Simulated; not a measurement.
**CH6FOSi (charge −1): density, localisation and related maps**

The calculation's input:

```
crystal:
  periodic: [false, false, false]
  atoms:
    - {symbol: F, position_ang: [-1.144453, -0.469267, -2.559889]}
    - {symbol: C, position_ang: [0.360599, 0.201331, 1.457373]}
    - {symbol: O, position_ang: [0.930723, 0.228327, 0.208561]}
    - {symbol: Si, position_ang: [-0.160473, -0.132666, -1.173474]}
    - {symbol: H, position_ang: [-0.464697, 0.934267, 1.565781]}
    - {symbol: H, position_ang: [1.108306, 0.435836, 2.232044]}
    - {symbol: H, position_ang: [-0.071678, -0.788798, 1.708065]}
    - {symbol: H, position_ang: [1.032272, 0.064356, -2.068280]}
    - {symbol: H, position_ang: [-1.078557, 1.011992, -0.787418]}
    - {symbol: H, position_ang: [-0.512042, -1.485378, -0.582964]}
basis:
  gaussian: {orbitals: "def2-TZVPPD.json"}
total_charge: -1
hamiltonian: {xc: pbe0, dispersion: d4}
output: {orbitals: {seedname: orbitals}}
```

Launched as:

```sh
dft run in.yaml --threads 4 --pin off --events-out ev --progress --plain --max-ram 9574MiB
```

Geometry: PBE0-D4/def2-TZVPD.

These are results of RKS PBE0-D4/def2-TZVPPD, not measurements.

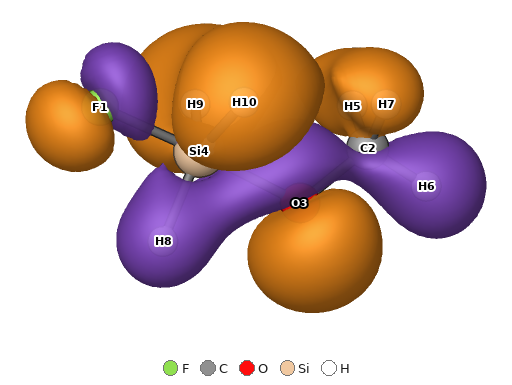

Figure 1. The HOMO−1 at ±0.06 Å⁻³ᐟ² (orange and purple are the two phases), seen at a tilt.

Question: What is the character of this orbital?

Answer: By Hirshfeld shares it lies mainly on O3 (about 45 %), Si4 (about 15 %), H9 (about 10 %), H10 (about 10 %), F1 (about 10 %) and C2 (about 5 %). Its energy is −2.84 eV.

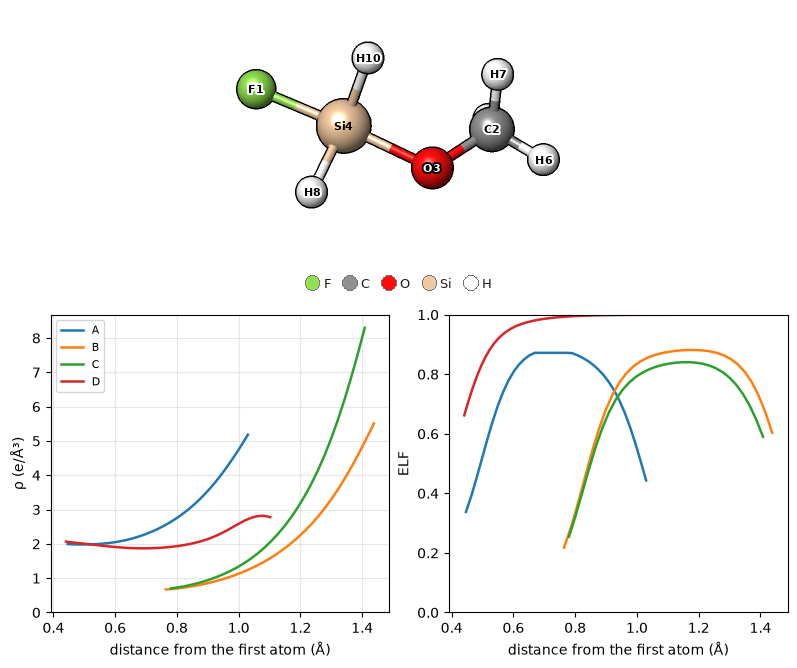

Figure 2. Electron density and ELF along straight lines between neighbouring atoms. The curves leave out the atomic cores. The structure is drawn too.

Question: Which curve belongs to which contact (C–H, C–O, Si–F and Si–O)? The first atom named is at distance zero.

Answer: Curve A: C–O (1.37 Å): ρ is about 2.2 e/Å³ halfway, with its minimum of 2 e/Å³ about 0.5 Å from C; the ELF peaks at about 0.85 between the atoms; a shared but strongly polarised pair. Curve B: Si–O (1.80 Å): ρ at the midpoint is about 0.85 e/Å³; the ELF peaks at about 0.90 between the atoms (a polar covalent bond). Curve C: Si–F (1.73 Å): ρ at the midpoint is about 0.85 e/Å³; the ELF peaks at about 0.85 in the valence shell of F, 0.6 Å from its nucleus, and is about 0.55 at the midpoint. Curve D: C–H (1.10 Å): ρ is about 2 e/Å³ halfway; the ELF climbs to about 1 towards the hydrogen, as it does in any bond to H: an ordinary covalent bond to hydrogen.

The PBE0-D4/def2-TZVPPD run behind this (10 atoms in its input) needed 1.9 s (wall time) on 4 threads of Intel Xeon 6975P-C. The host was shared, so the time is rough. The program was a development build.
